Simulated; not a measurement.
## What a change does: single-point calculation on C₂H₇B

System: C₂H₇B.
Method of run A: RKS PBE0-D4/def2-TZVP.

The geometry comes from this level: PBE-D4/def2-TZVP. Text and figures count atoms from 1; the logs count them from 0 in places.

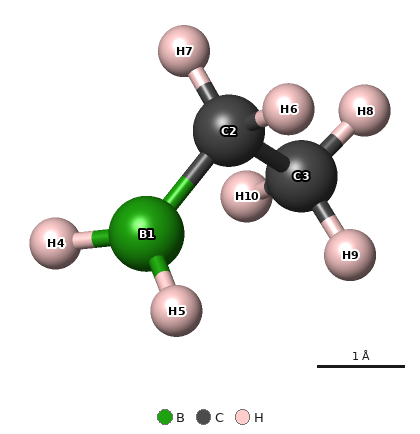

Fig. 1: The structure as given in the input (ball-and-stick view, seen at a tilt; atoms are numbered from 1 in the order of the input). Bond lengths as drawn: B–C 1.56 Å, B–H 1.21 Å, C–C 1.56 Å and C–H 1.10 Å.

### The input, run A
```yaml
crystal:
  periodic: [false, false, false]
  atoms:
    - {symbol: B, position_ang: [0.599331, 1.123533, 0.538729]}
    - {symbol: C, position_ang: [-0.180237, -0.216307, 0.666867]}
    - {symbol: C, position_ang: [-0.321964, -0.679880, -0.814665]}
    - {symbol: H, position_ang: [1.804406, 1.132859, 0.506281]}
    - {symbol: H, position_ang: [0.014632, 2.161770, 0.355638]}
    - {symbol: H, position_ang: [-1.187476, -0.109023, 1.096789]}
    - {symbol: H, position_ang: [0.358182, -0.996433, 1.226010]}
    - {symbol: H, position_ang: [-0.870989, -1.631150, -0.864372]}
    - {symbol: H, position_ang: [-0.873966, 0.052650, -1.422305]}
    - {symbol: H, position_ang: [0.658080, -0.838019, -1.288962]}
basis:
  gaussian: {orbitals: def2-TZVP, initial_orbitals: start.molden}
hamiltonian: {xc: pbe0, dispersion: d4}
scf: {omitted_lower_state_checks: [starts]}
output: {orbitals: {seedname: orbitals}}
```

Command:
```bash
dft run in.yaml --threads 2 --pin off --events-out ev --progress --plain --max-ram 4352MiB
```

Hardware: 2 threads of Arm Neoverse V1, 23 GiB of memory available, shared host.

### Output (run A)
```
Functional definition: PBE0
  parameter a = 0.25
  parameter kappa = 0.804
  parameter beta = 0.06672455060314922
  exchange = (1 - a)*pbe_x(kappa = kappa, mu = beta*pi^2/3) + a*exact_x
  correlation = pbe_c(beta = beta)
these checks for a lower state are left out or cut short: starts
837 factors; their error is unknown
mean field evaluation 1: about -2859.6639 eV, gradient 7.0e1 eV
mean field evaluation 2: about -2861.0004 eV, gradient 1.2e0 eV
mean field evaluation 4: about -2860.9891 eV, gradient 3.9e-1 eV
mean field evaluation 8: about -2860.9893 eV, gradient 1.1e-5 eV
mean field -2860.98929877 eV, -105.1394174815 hartree, gradient 1.1e-5 eV, S^2 0.000000; 0 other end points of the search recorded, 0 dependent functions left out
reference -2860.98932945 eV, -105.1394186089 hartree; 12, 12 occupied and 123, 123 virtual orbitals, 837 factors
Total energy: -2861.09500274 eV, -105.1433020308 hartree
Checks for a lower state left out: starts
```

For run B the input was changed thus:
```diff
-hamiltonian: {xc: pbe0, dispersion: d4}
+hamiltonian: {xc: {name: wB97M-V}}
```

Predict how the results change.

The total energies belong to different models, so their difference says nothing on which is more stable or more accurate. The HOMO goes from −8.78 to −11.12 eV. The LUMO goes from −1.23 to 0.65 eV.

### Output (run B)
```
Functional definition: wB97M-V
  parameter omega = 0.3/bohr
  parameter cx = 0.15
  parameter cx01 = 1.007
  parameter cx10 = 0.259
  parameter css00 = 0.443
  parameter css04 = -1.437
  parameter css10 = -4.535
  parameter css20 = -3.390
  parameter css43 = 4.278
  parameter cos00 = 1.000
  parameter cos10 = 1.358
  parameter cos20 = 2.924
  parameter cos21 = -8.812
  parameter cos60 = -1.390
  parameter cos61 = 9.142
  parameter b = 6.0
  parameter c = 0.01
  gx(w, u) = 1 - cx + cx01*u + cx10*w
  gss(w, u) = css00 + css04*u^4 + css10*w + css20*w^2 + css43*w^4*u^3
  gos(w, u) = cos00 + cos10*w + (cos20 + cos21*u)*w^2 + (cos60 + cos61*u)*w^6
  exchange = spin_sum(e_x_unif_sr(omega)*gx(b97_w, b97_u_x)) + cx*exact_x_sr(omega) + exact_x_lr(omega)
  correlation = spin_sum(e_c_pw_mod_same_spin*gss(b97_w, b97_u_same))
      + integral(e_c_pw_mod_opposite_spin*gos(b97_w_opposite, b97_u_opposite)) + vv10(b, c)
these checks for a lower state are left out or cut short: starts
837 factors; their error is unknown
271 factors; integrals over basis functions are off by at most 1.7e-5 eV
mean field evaluation 1: about -2862.7571 eV, gradient 7.6e0 eV
mean field evaluation 2: about -2862.8121 eV, gradient 6.3e-2 eV
mean field evaluation 4: about -2862.7974 eV, gradient 1.8e-4 eV
mean field -2862.79743463 eV, -105.2058652489 hartree, gradient 2.0e-5 eV, S^2 0.000000; 0 other end points of the search recorded, 0 dependent functions left out
reference -2862.79748411 eV, -105.2058670673 hartree; 12, 12 occupied and 123, 123 virtual orbitals, 837 factors
Total energy: -2862.79748411 eV, -105.2058670673 hartree
Checks for a lower state left out: starts
```

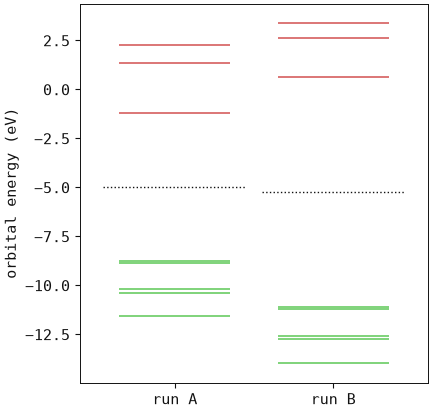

Fig. 2: The five highest filled and three lowest empty orbital energies of the two runs; the dotted lines part filled from empty levels. The HOMO–LUMO gap is 7.55 eV in run A and 11.77 eV in run B.

### The two runs side by side

```csv
quantity,run A,run B
outcome,converged,converged
total energy (hartree),−105.143302,−105.205867
HOMO (eV),−8.78,−11.12
LUMO (eV),−1.23,0.65
basis functions,135,135
wall time (shared host),1.4 s,4.9 s
```
